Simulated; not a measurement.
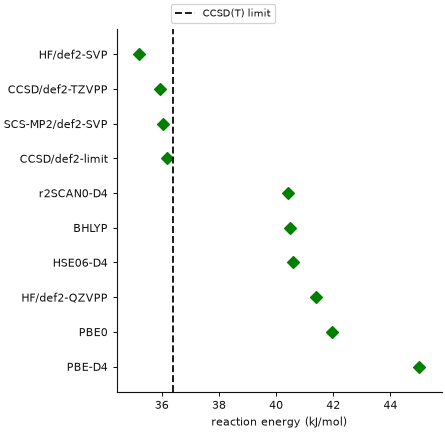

Electronic reaction energy of HfBrF₃ ([F][Hf]([F])([F])[Br]) + H₂O (O) → HfHOBrF₂ ([OH][Hf]([F])([F])[Br]) + HF (F) (SMILES in brackets) at several levels (functionals in def2-TZVPP unless a basis is named), isolated molecules at PBE0-D4 triple-zeta geometries, minima by their frequencies, no zero-point or thermal terms. The line is frozen-core CCSD(T) at the basis limit (MP2 extrapolated from triple and quadruple zeta, plus CCSD(T) less MP2 in a smaller set). No dispersion term is added to BHLYP and PBE0. The distance of HF/def2-SVP, CCSD/def2-TZVPP and SCS-MP2/def2-SVP to the limit includes basis error. Core potentials past Kr.

Question: Which level comes closest to the line (CCSD(T) limit), and which misses most?

Answer: Closest CCSD/def2-limit (36.2 kJ/mol), against 36.4 kJ/mol; farthest PBE-D4 (45.0 kJ/mol).

Question: Give the values.

Answer:
```csv
level,kJ/mol,less CCSD(T) limit
HF/def2-SVP,35.2,−1.2
CCSD/def2-TZVPP,35.9,−0.5
SCS-MP2/def2-SVP,36.1,−0.3
CCSD/def2-limit,36.2,−0.2
r2SCAN0-D4,40.4,4.0
BHLYP,40.5,4.1
HSE06-D4,40.6,4.2
HF/def2-QZVPP,41.4,5.0
PBE0,41.9,5.6
PBE-D4,45.0,8.6
CCSD(T) limit,36.4,0.0
```

Caveats: no scalar relativity up to krypton; outer-core shells are correlated without core-valence functions, which makes the correlated values less sure; spin-orbit coupling is left out, and with Hf it can shift these values.
